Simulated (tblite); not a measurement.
## Property calculation of C$_{2}$H$_{8}$Al (charge −1)

The run: property calculation of C$_{2}$H$_{8}$Al, charge −1. Method and program: GFN1-xTB, U-SCC (tblite 0.8.0).

The geometry was optimised with GFN1-xTB.

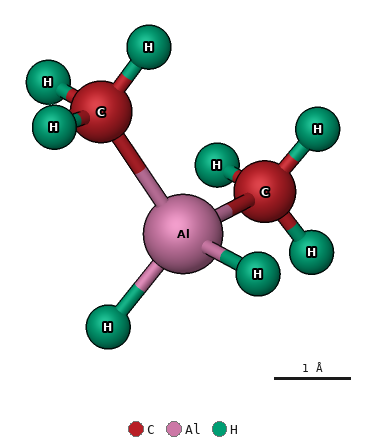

*The structure as given in the input (ball-and-stick view, seen at an oblique angle). Sticks mark near contacts.*

Bond lengths as drawn: Al–C 2.06 Å, Al–H 1.62 Å and C–H 1.10 Å.

Input file (job.py):
```python
# GFN1-xTB spin-state energies
import json
import numpy as np
from tblite.interface import Calculator
from tblite.interface import symbols_to_numbers

symbols = list(map(str, np.loadtxt("molecule.xyz", skiprows=2, usecols=0, dtype=str, ndmin=1)))
numbers = np.array(symbols_to_numbers(symbols))
positions = np.loadtxt("molecule.xyz", skiprows=2, usecols=(1, 2, 3), ndmin=2) / 0.52917721

def run(charge, uhf):
    xtb = Calculator("GFN1-xTB", numbers, positions, charge=charge, uhf=uhf)
    xtb.add("spin-polarization", 1.0)
    return xtb.singlepoint()

states = [[-1, 0], [-1, 2], [-1, 4], [-1, 6]]  # charge, unpaired electrons
runs = [run(q, n) for q, n in states]
e = np.array([x.get('energy') for x in runs])
for (q, n), x in zip(states, e):
    print(f"charge {q:+d}, {n} unpaired: E = {x:.8f} Eh, relative {(x - e[0]) * 27.211386:.4f} eV")
out = {k: np.asarray(runs[0].get(k)).tolist() for k in ("energy", "gradient", "charges", "dipole", "orbital-energies", "orbital-occupations")}
out.update(symbols=symbols, positions=(positions * 0.529177210903).tolist(), state_energies=e.tolist(), state_charges=[x.get("charges").tolist() for x in runs])
json.dump(out, open("results.json", "w"))
```

File molecule.xyz:
```
11

C     -1.308650     1.023844    -0.427303
Al    -0.233988    -0.732032    -0.330932
C      1.510447    -0.391767     0.711380
H     -2.263485     0.942768    -0.972091
H     -0.759714     1.840583    -0.926058
H     -1.576041     1.420782     0.566748
H      0.099144    -1.273015    -1.826093
H     -1.109430    -1.888204     0.400779
H      2.153195     0.373719     0.244386
H      1.336677    -0.034857     1.740757
H      2.151835    -1.281841     0.818416
```

Machine: 1 thread of Intel Xeon @ 2.50GHz (Skylake/Cascade Lake), 64 GiB of memory available, shared host.

Command:
```bash
python job.py
```

The program's output:
```
------------------------------------------------------------
  cycle        total energy    energy error   density error
------------------------------------------------------------
      1     -10.01815922639  -1.0119194E+01   3.5974599E-01
      2     -10.03054164144  -1.2382415E-02   2.1749041E-01
      3     -10.03084722854  -3.0558710E-04   9.7892681E-03
      4     -10.03125037891  -4.0315037E-04   3.2922496E-03
      5     -10.03125784346  -7.4645491E-06   1.9564395E-04
      6     -10.03125786958  -2.6114430E-08   2.0251921E-05
      7     -10.03125786994  -3.6543391E-10   2.3118304E-06
------------------------------------------------------------

 total:                                   0.014 sec
------------------------------------------------------------
  cycle        total energy    energy error   density error
------------------------------------------------------------
      1     -9.749221366685  -9.8502562E+00   3.1796281E-01
      2     -9.780218657571  -3.0997291E-02   1.9725967E-01
      3     -9.774527908706   5.6907489E-03   3.3724260E-02
      4     -9.659065760354   1.1546215E-01   1.0661532E-01
      5     -9.780525581414  -1.2145982E-01   7.6764226E-03
      6     -9.780759665434  -2.3408402E-04   3.6116273E-03
      7     -9.780766931343  -7.2659090E-06   1.6350170E-03
      8     -9.780747671669   1.9259673E-05   1.7246600E-03
      9     -9.780771764532  -2.4092863E-05   2.2080011E-04
     10     -9.780768849618   2.9149141E-06   6.0380387E-04
     11     -9.780771765867  -2.9162487E-06   1.1637694E-04
     12     -9.780771887605  -1.2173806E-07   2.4216314E-05
     13     -9.780771866052   2.1552570E-08   5.2260044E-05
     14     -9.780771888354  -2.2301970E-08   9.0821383E-06
------------------------------------------------------------

 total:                                   0.019 sec
------------------------------------------------------------
  cycle        total energy    energy error   density error
------------------------------------------------------------
      1     -9.489537505325  -9.5905723E+00   3.2481224E-01
      2     -9.505692367423  -1.6154862E-02   2.0048055E-01
      3     -9.504329012483   1.3633549E-03   3.7787001E-02
      4     -9.507241698494  -2.9126860E-03   8.2678022E-03
      5     -9.507335072606  -9.3374112E-05   3.5611964E-03
      6     -9.507336734233  -1.6616267E-06   1.7144359E-03
      7     -9.507330907998   5.8262348E-06   1.0479109E-03
      8     -9.507340818777  -9.9107795E-06   2.9563591E-04
      9     -9.507340991225  -1.7244721E-07   1.3959989E-04
     10     -9.507341002270  -1.1045000E-08   8.6945268E-05
     11     -9.507341008844  -6.5747674E-09   1.8666722E-05
------------------------------------------------------------

 total:                                   0.011 sec
------------------------------------------------------------
  cycle        total energy    energy error   density error
------------------------------------------------------------
      1     -9.171269116915  -9.2723039E+00   3.7522094E-01
      2     -8.953036052176   2.1823306E-01   3.1461768E-01
      3     -9.050168371598  -9.7132319E-02   2.2949489E-01
      4     -9.190259692424  -1.4009132E-01   8.4066488E-02
      5     -9.207812019277  -1.7552327E-02   3.8996941E-02
      6     -9.112063011858   9.5749007E-02   1.6870141E-01
      7     -9.122873635789  -1.0810624E-02   1.5503384E-01
      8     -9.201522211127  -7.8648575E-02   5.7784307E-02
      9     -9.201533320100  -1.1108973E-05   6.7865047E-02
     10     -9.202359514046  -8.2619395E-04   6.3177685E-02
     11     -9.203785105183  -1.4255911E-03   5.6624500E-02
     12     -9.206568228878  -2.7831237E-03   4.6630934E-02
     13     -9.207611805220  -1.0435763E-03   4.2901232E-02
     14     -9.209120282973  -1.5084778E-03   3.7160024E-02
     15     -9.208694747520   4.2553545E-04   3.8569585E-02
     16     -9.211353480132  -2.6587326E-03   2.4198572E-02
     17     -9.213785164820  -2.4316847E-03   3.2153032E-03
     18     -9.213822565132  -3.7400312E-05   1.5334813E-03
     19     -9.213760220943   6.2344189E-05   4.3111732E-03
     20     -9.213826699696  -6.6478752E-05   1.8801057E-04
     21     -9.213826638322   6.1373825E-08   1.9315981E-04
     22     -9.213825388050   1.2502721E-06   5.5284462E-04
     23     -9.213826708083  -1.3200335E-06   1.0672687E-04
     24     -9.213826734697  -2.6613932E-08   1.1413739E-05
------------------------------------------------------------

 total:                                   0.021 sec
charge -1, 0 unpaired: E = -10.03125787 Eh, relative 0.0000 eV
charge -1, 2 unpaired: E = -9.78077189 Eh, relative 6.8161 eV
charge -1, 4 unpaired: E = -9.50734101 Eh, relative 14.2565 eV
charge -1, 6 unpaired: E = -9.21382673 Eh, relative 22.2434 eV
```

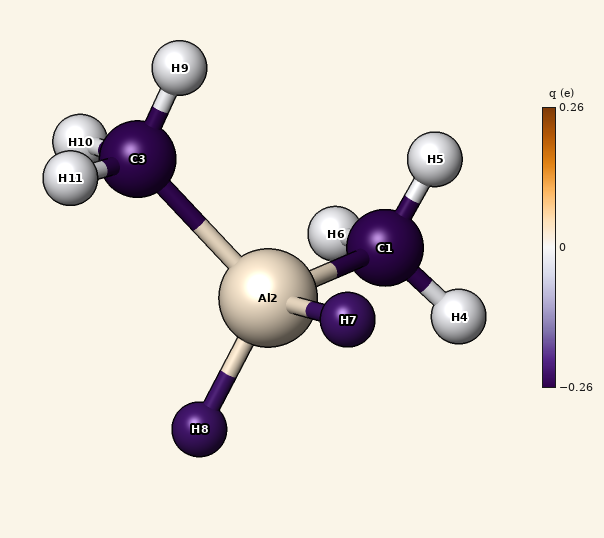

*Mulliken charges, as the colour of each atom (ball-and-stick view, seen at a tilt; atoms are numbered from 1 in the order of the input).*

By element: C −0.25, Al +0.03 and H −0.23 to −0.01 e.

Key numbers:

| quantity | value |
| --- | --- |
| outcome | converged |
| total energy | −10.031258 hartree |
| basis functions | 33 |
| largest force | 0.005 eV/Å |
| HOMO | −5.52 eV |
| LUMO | 1.44 eV |
| peak memory | 0.11 GiB |

Timing: the tblite run behind this (11 atoms in its input) needed 0.28 s of wall time on one thread of Intel Xeon Platinum 8259CL (Skylake/Cascade Lake). The machine was shared with other jobs.
